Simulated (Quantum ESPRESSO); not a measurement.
# MnS: which magnetic order is lowest

A self-consistent run ends on one state, which hangs on the start. Several orders of MnS are started in Quantum ESPRESSO and their energies compared.

Method: PBEsol with U = 4 eV on Mn d (ortho-atomic projectors); plane waves with GBRV 1.5 PBEsol potentials, no spin-orbit coupling, in Quantum ESPRESSO 7.5.

The database entry behind the starting cell differs from later determinations by our own check (an axis about 0.2 % short against later determinations), so it need not match the best structure at ambient conditions.

## 1. Set-up

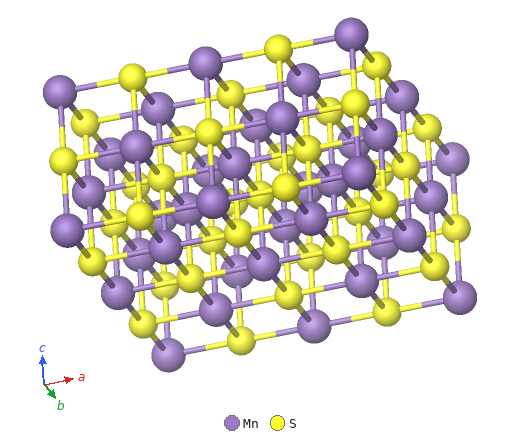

The starting structure, seen from a free direction (manganese light purple, sulfur yellow). 2×2×1 cells are drawn. This picture shows the conventional cell, with its axes. Some periodic images of atoms are drawn too.

The cell comes from the Crystallography Open Database.

## 2. Run 1 (ferro +)

The signs are those of the starting moments on the seeded atoms, the atoms that are given a moment.

The input, pw.in:

```
&CONTROL
  calculation = 'scf'
  prefix = 'pwscf'
  outdir = './tmp'
  pseudo_dir = './pseudo'
  disk_io = 'nowf'
/
&SYSTEM
  ibrav = 0
  celldm(1) = 8
  nat = 2
  ntyp = 2
  ecutwfc = 40
  ecutrho = 280
  nbnd = 19
  occupations = 'smearing'
  smearing = 'fd'
  degauss = 0.00734986
  nspin = 2
  starting_magnetization(1) = 0.3
  starting_magnetization(2) = 0
/
&ELECTRONS
  conv_thr = 4d-09
  electron_maxstep = 150
  mixing_beta = 0.3
/
ATOMIC_SPECIES
Mn     54.9380 mn_pbesol_v1.5.uspp.F.UPF
S      32.0600 s_pbesol_v1.4.uspp.F.UPF
CELL_PARAMETERS alat
   0.0000000000000    0.6152239614485    0.6152239614485
   0.6152239614485    0.0000000000000    0.6152239614485
   0.6152239614485    0.6152239614485    0.0000000000000
ATOMIC_POSITIONS crystal
Mn      0.0000000000    0.0000000000    0.0000000000
S       0.5000000000    0.5000000000    0.5000000000
K_POINTS automatic
10 10 10 0 0 0
HUBBARD {ortho-atomic}
U Mn-3d 4.0000
```

On the command line:

```
> OMP_NUM_THREADS=1 mpirun -n 4 pw.x -nk 4 -in pw.in > pw.out
```

Log:

```text
Program PWSCF v.7.5 starts

     Message from routine setup:
     using ibrav=0 with symmetry is DISCOURAGED, use correct ibrav instead

     K-points division:     npool     =       4
     Subspace diagonalization in iterative solution of the eigenvalue problem:

     G-vector sticks info
     --------------------
     sticks:   dense  smooth     PW     G-vecs:    dense   smooth      PW
     Sum         931     535    163                18883     8099    1459

     Using Slab Decomposition

     bravais-lattice index     =            0
     lattice parameter (alat)  =       8.0000  a.u.
     unit-cell volume          =     238.4513 (a.u.)^3
     number of atoms/cell      =            2
     number of atomic types    =            2
     number of electrons       =        21.00
     number of Kohn-Sham states=           19
     kinetic-energy cutoff     =      40.0000  Ry
     charge density cutoff     =     280.0000  Ry
     scf convergence threshold =      4.0E-09
     mixing beta               =       0.3000
     number of iterations used =            8  plain     mixing
     Exchange-correlation= SLA  PW   PSX  PSC
                           (   1   4  10   8   0   0   0)
     Hubbard projectors: ortho-atomic
     Hubbard parameters of DFT+U (Dudarev formulation) in eV:
     U(Mn-3d) =  4.0000

     Internal variables: lda_plus_u =T, lda_plus_u_kind = 0

     Internal variables: orbital_resolved =F, hub_pot_fix =F, apply_U = F

     celldm(1)=   8.000000  celldm(2)=   0.000000  celldm(3)=   0.000000
     celldm(4)=   0.000000  celldm(5)=   0.000000  celldm(6)=   0.000000

     crystal axes: (cart. coord. in units of alat)
               a(1) = (   0.000000   0.615224   0.615224 )
               a(2) = (   0.615224   0.000000   0.615224 )
               a(3) = (   0.615224   0.615224   0.000000 )

     reciprocal axes: (cart. coord. in units 2 pi/alat)
               b(1) = ( -0.812712  0.812712  0.812712 )
               b(2) = (  0.812712 -0.812712  0.812712 )
               b(3) = (  0.812712  0.812712 -0.812712 )

     PseudoPot. # 1 for Mn read from file:
     mn_pbesol_v1.5.uspp.F.UPF
     Pseudo is Ultrasoft + core correction, Zval = 15.0
     Generated by new atomic code, or converted to UPF format
     Using radial grid of  859 points,  6 beta functions with:
                l(1) =   0
                l(2) =   0
                l(3) =   1
                l(4) =   1
                l(5) =   2
                l(6) =   2
     Q(r) pseudized with  8 coefficients,  rinner =    0.950   0.950   0.950
                                                       0.950   0.950

     PseudoPot. # 2 for S  read from file:
     s_pbesol_v1.4.uspp.F.UPF
     Pseudo is Ultrasoft + core correction, Zval =  6.0
     Generated by new atomic code, or converted to UPF format
     Using radial grid of  907 points,  6 beta functions with:
                l(1) =   0
                l(2) =   0
                l(3) =   1
                l(4) =   1
                l(5) =   2
                l(6) =   2
     Q(r) pseudized with  8 coefficients,  rinner =    1.300   1.300   1.300
                                                       1.300   1.300

     atomic species   valence    mass     pseudopotential
     Mn               15.00    54.93800     Mn( 1.00)
     S                 6.00    32.06000     S ( 1.00)

     Starting magnetic structure
     atomic species   magnetization
     Mn              0.300
     S               0.000

     48 Sym. Ops., with inversion, found

   Cartesian axes

     site n.     atom                  positions (alat units)
         1        Mn     tau(   1) = (   0.0000000   0.0000000   0.0000000  )
         2        S      tau(   2) = (   0.6152240   0.6152240   0.6152240  )

     number of k points=    47  Fermi-Dirac smearing, width (Ry)=  0.0073
                       cart. coord. in units 2pi/alat
        k(    1) = (   0.0000000   0.0000000   0.0000000), wk =   0.0010000
        k(    2) = (   0.0812712   0.0812712  -0.0812712), wk =   0.0080000
        k(    3) = (   0.1625424   0.1625424  -0.1625424), wk =   0.0080000
        k(    4) = (   0.2438137   0.2438137  -0.2438137), wk =   0.0080000
        k(    5) = (   0.3250849   0.3250849  -0.3250849), wk =   0.0080000
        [... 42 further k-points ...]

     Dense  grid:    18883 G-vectors     FFT dimensions: (  40,  40,  40)

     Smooth grid:     8099 G-vectors     FFT dimensions: (  30,  30,  30)

     Check: negative core charge=   -0.000037
     Generating pointlists ...
     new r_m :   0.2538 (alat units)  2.0302 (a.u.) for type    1
     new r_m :   0.2538 (alat units)  2.0302 (a.u.) for type    2

     Initial potential from superposition of free atoms

     starting charge      20.4999, renormalised to      21.0000

     STARTING HUBBARD OCCUPATIONS:

     =================== HUBBARD OCCUPATIONS ===================
     ------------------------ ATOM    1 ------------------------
     Tr[ns(  1)] (up, down, total) =   5.00000  0.00000  5.00000
     Atomic magnetic moment for atom   1 =   5.00000
     [... lines left out ...]
     Number of occupied Hubbard levels =    5.0000

     Atomic wfc used for Hubbard projectors are orthogonalized

     Starting wfcs are   17 randomized atomic wfcs +    2 random wfcs

     Self-consistent Calculation

     iteration #  1     ecut=    40.00 Ry     beta= 0.30
     Davidson diagonalization with overlap
     ethr =  1.00E-02,  avg # of iterations =  6.1

     =================== HUBBARD OCCUPATIONS ===================
     ------------------------ ATOM    1 ------------------------
     Tr[ns(  1)] (up, down, total) =   4.85743  0.14154  4.99897
     Atomic magnetic moment for atom   1 =   4.71589
     [... lines left out ...]
     Number of occupied Hubbard levels =    4.9990

     total energy              =    -235.00434440 Ry
     estimated scf accuracy    <       0.48489686 Ry

     total magnetization       =     5.00 Bohr mag/cell
     absolute magnetization    =     5.00 Bohr mag/cell

     iteration #  2     ecut=    40.00 Ry     beta= 0.30
     Davidson diagonalization with overlap
     ethr =  2.31E-03,  avg # of iterations =  1.6

     total energy              =    -235.08754201 Ry
     estimated scf accuracy    <       0.02222959 Ry

     total magnetization       =     5.00 Bohr mag/cell
     absolute magnetization    =     5.00 Bohr mag/cell

     iteration #  3     ecut=    40.00 Ry     beta= 0.30
     Davidson diagonalization with overlap
     ethr =  1.06E-04,  avg # of iterations =  4.2

     negative rho (up, down):  0.000E+00 4.038E-04

     total energy              =    -235.09488554 Ry
     estimated scf accuracy    <       0.00889389 Ry

     total magnetization       =     5.00 Bohr mag/cell
     absolute magnetization    =     5.00 Bohr mag/cell

     [... further iterations left out ...]

     iteration #  7     ecut=    40.00 Ry     beta= 0.30
     Davidson diagonalization with overlap
     ethr =  2.11E-07,  avg # of iterations =  1.4

     negative rho (up, down):  0.000E+00 4.419E-04

     total energy              =    -235.09559073 Ry
     estimated scf accuracy    <       0.00001215 Ry

     total magnetization       =     5.00 Bohr mag/cell
     absolute magnetization    =     5.00 Bohr mag/cell

     iteration #  8     ecut=    40.00 Ry     beta= 0.30
     Davidson diagonalization with overlap
     ethr =  5.79E-08,  avg # of iterations =  2.0

     negative rho (up, down):  0.000E+00 4.417E-04

     total energy              =    -235.09559478 Ry
     estimated scf accuracy    <       0.00000094 Ry

     total magnetization       =     5.00 Bohr mag/cell
     absolute magnetization    =     5.00 Bohr mag/cell

     iteration #  9     ecut=    40.00 Ry     beta= 0.30
     Davidson diagonalization with overlap
     ethr =  4.46E-09,  avg # of iterations =  2.4

     negative rho (up, down):  0.000E+00 4.413E-04

     total energy              =    -235.09559494 Ry
     estimated scf accuracy    <       0.00000008 Ry

     total magnetization       =     5.00 Bohr mag/cell
     absolute magnetization    =     5.00 Bohr mag/cell

     iteration # 10     ecut=    40.00 Ry     beta= 0.30
     Davidson diagonalization with overlap
     ethr =  3.92E-10,  avg # of iterations =  3.1

     negative rho (up, down):  0.000E+00 4.412E-04

     Magnetic moment per site  (integrated on atomic sphere of radius R)
     atom   1 (R=0.254)  charge= 13.1426  magn=  4.4984
     atom   2 (R=0.254)  charge=  4.6964  magn=  0.1126

     End of self-consistent calculation

     =================== HUBBARD OCCUPATIONS ===================
     ------------------------ ATOM    1 ------------------------
     Tr[ns(  1)] (up, down, total) =   4.97043  0.26477  5.23520
     Atomic magnetic moment for atom   1 =   4.70566
     [... lines left out ...]
     Number of occupied Hubbard levels =    5.2352

     [... lines left out ...]
     the Fermi energy is    10.5320 ev

!    total energy              =    -235.09559499 Ry
     estimated scf accuracy    <          5.7E-10 Ry
     smearing contrib. (-TS)   =      -0.00003080 Ry
     internal energy E=F+TS    =    -235.09556419 Ry

     The total energy is F=E-TS. E is the sum of the following terms:
     one-electron contribution =    -132.50286398 Ry
     hartree contribution      =      73.74861039 Ry
     xc contribution           =     -34.88811945 Ry
     ewald contribution        =    -141.49328211 Ry
     Hubbard energy            =       0.04009097 Ry

     total magnetization       =     5.00 Bohr mag/cell
     absolute magnetization    =     5.00 Bohr mag/cell

     convergence has been achieved in  10 iterations

=------------------------------------------------------------------------------=
   JOB DONE.
=------------------------------------------------------------------------------=
```

Run time: 10 s. Hardware: 4 MPI ranks of Arm Neoverse V2, shared host; peak memory 0.33 GiB.

Spin moment in the atom's sphere by atom:

```csv
atom,spin moment in the atom's sphere (μB)
Mn1,4.50
S2,0.11
```

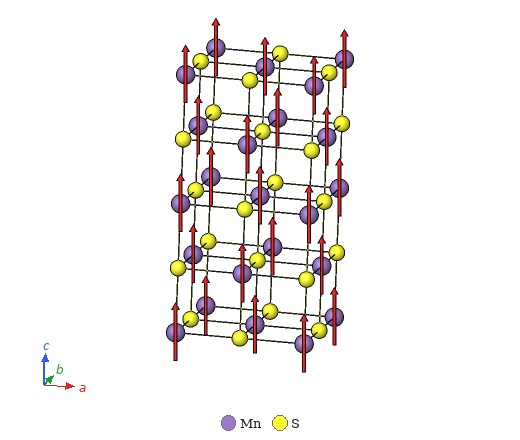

Spin moment in the atom's sphere as arrows, the longest 4.50 μB. Up and down stand for the sign. Arrows give size and sign along the axis of quantisation, drawn up and down the page. 1×1×2 conventional cells are drawn. Some periodic images of atoms are drawn too.

This step gave:

```yaml
smearing_term_ts: 4.19e-4 eV
magnetization: 5 μB
absolute_magnetization: 5 μB
final_state: ferromagnetic
```

[end of part 1 of 2]

[Logs and program files are shortened in this print: banners, set-up blocks, solver, clock and traceback lines can be left out without a mark of their own.]

[Logs are printed without paths, hosts, clocks, repeated set-up lines and the standing remarks that a program may print on its own settings, such as how far it seeks lower states.]

[Hosts, paths, dates, database ids (printed as entryN), source tags and the programs' standing remarks are cut or masked in the printed files.]

[Where a cell is said to come from a database of computed structures, the database is the Materials Project.]
